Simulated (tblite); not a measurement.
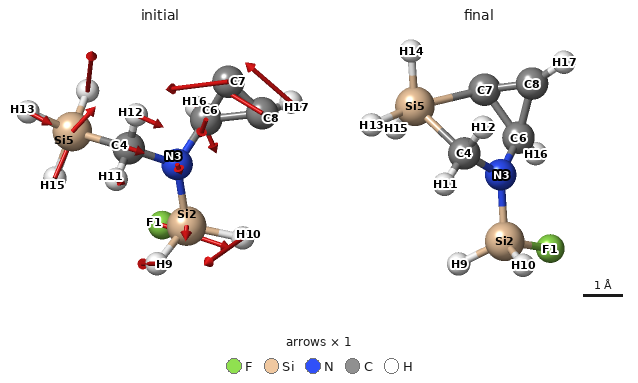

The structure of C4H9FNSi2 (multiplicity 2) before (left) and after (right) a relaxation, at one scale. The red arrows give the displacements, at their true length.

Style: ball-and-stick. Shown face on.

Computed with tblite, GFN2-xTB geometry optimisation, gas phase. 

**Summarise the run.**

Over 266 geometry steps the energy falls by 45.2 kcal/mol. The largest move after the best rigid fit is that of C7, 2.15 Å. By element the largest moves are C 2.15 Å, F 1.96 Å, H 1.92 Å, Si 0.90 Å, N 0.37 Å. Among the contacts that change: Si5–C7 4.275 → 2.012 Å, C4–Si5 1.896 → 2.006 Å, C6–C7 1.418 → 1.510 Å, N3–C6 1.487 → 1.409 Å. New bonds form, among them: Si5–C7 (4.28 → 2.01 Å). Bond angles that change, for instance: C7–C8–H17 123.7° → 155.2°, C4–Si5–H13 109.7° → 89.2°, C6–C8–H17 120.7° → 140.6°. Among other motions, torsion angles change about Si2–N3 by about 90°, N3–C6 by about 75°, N3–C4 by about 35°. The run took 2.4 s on 1 thread of Arm Neoverse V1 (shared host).
